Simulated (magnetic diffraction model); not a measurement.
# InGaFeS₄: nuclear and magnetic neutron lines

A calculated neutron powder pattern of InGaFeS₄ (space group R3m, No. 160), with a = 4.134 Å and c = 29.641 Å, at a wavelength of 1.8 Å. The crystal is hypothetical, and its magnetic structure is assumed: collinear order with propagation vector (0, 0, 3/2), moments of 3.82 μ_B on Fe along a; form factor of Fe²⁺. Intensities are relative to the strongest nuclear line (100).

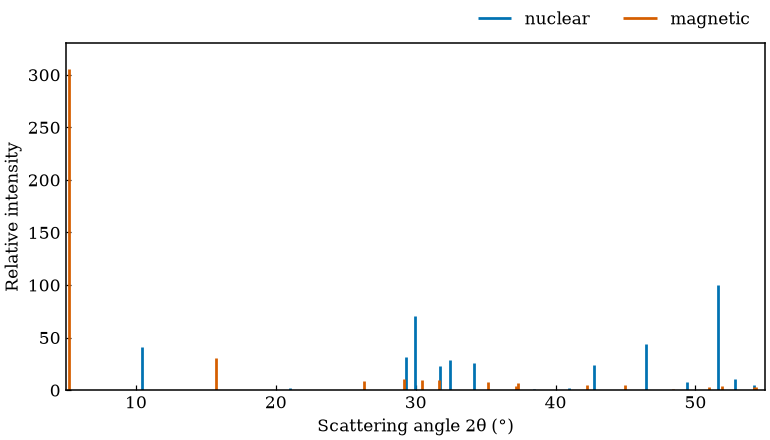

Order with this vector puts magnetic lines where the nuclei give none: the strongest in the plot, 0 0 3/2, is at 5.2°, followed by 0 0 9/2 at 15.7°. Past 35° no magnetic part reaches 3 % of the strongest one here. Two things weaken it with growing angle: the geometric (Lorentz) factor of a powder pattern, and the form factor of the magnetic electrons.
